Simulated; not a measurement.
# CH3Cl3Si: the cost of one run

Program: an electronic-structure code. Level of theory: RKS r2SCAN/def2-SVP. These are calculated values, not measurements.

### Step 1. Starting point

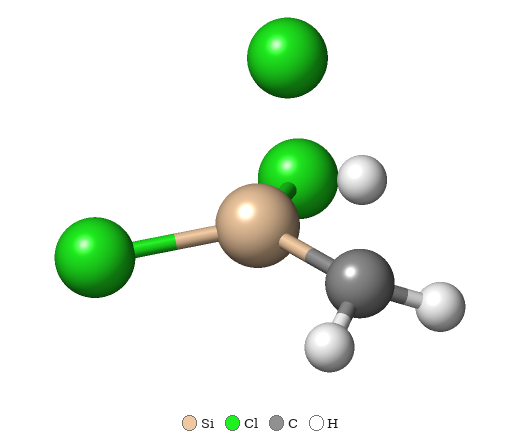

The starting structure, seen from a free direction (silicon light orange, chlorine green, carbon grey, hydrogen white).

As a file:

```xyz
8

Si   -0.3298    0.4922    0.6461
Cl    1.9681   -0.4315    0.8845
C    -0.1992   -0.4149   -0.9719
H     1.0818   -0.7921   -0.5987
Cl   -0.1225    2.4686    0.8080
Cl   -1.3486   -0.2381    2.1983
H    -0.8477   -1.2712   -1.0962
H    -0.2021    0.1869   -1.8701
```

### Step 2. A restrained relaxation towards end A

Springs on the bonds that form and break draw the guess towards this end; the thresholds are loose.

Contents of input.yaml:

```yaml
crystal:
  periodic: [false, false, false]
  atoms:
    - { symbol: Si, position_ang: [-0.3298, 0.4922, 0.6461] }
    - { symbol: Cl, position_ang: [1.9681, -0.4315, 0.8845] }
    - { symbol: C, position_ang: [-0.1992, -0.4149, -0.9719] }
    - { symbol: H, position_ang: [1.0818, -0.7921, -0.5987] }
    - { symbol: Cl, position_ang: [-0.1225, 2.4686, 0.808] }
    - { symbol: Cl, position_ang: [-1.3486, -0.2381, 2.1983] }
    - { symbol: H, position_ang: [-0.8477, -1.2712, -1.0962] }
    - { symbol: H, position_ang: [-0.2021, 0.1869, -1.8701] }
basis:
  gaussian: { orbitals: def2-SVP }
hamiltonian:
  xc: r2scan
relax:
  f_tol: 0.15
  max_steps: 25
  restrain:
    - { distance: [3, 1], at: 2.63, k: 30.0 }
    - { distance: [0, 1], at: 2.13, k: 30.0 }
    - { distance: [3, 2], at: 1.07, k: 30.0 }
```

Launch:

```
dft run input.yaml --threads 2 --pin off --max-ram 3072MiB --backend cpu --events-out ev --progress --plain --runs-dir out
```

**Question.** How long does this run take on 2 threads of Arm Neoverse V2, shared host, and how much memory does it need?

About 24 s, with a peak of 0.16 GiB.
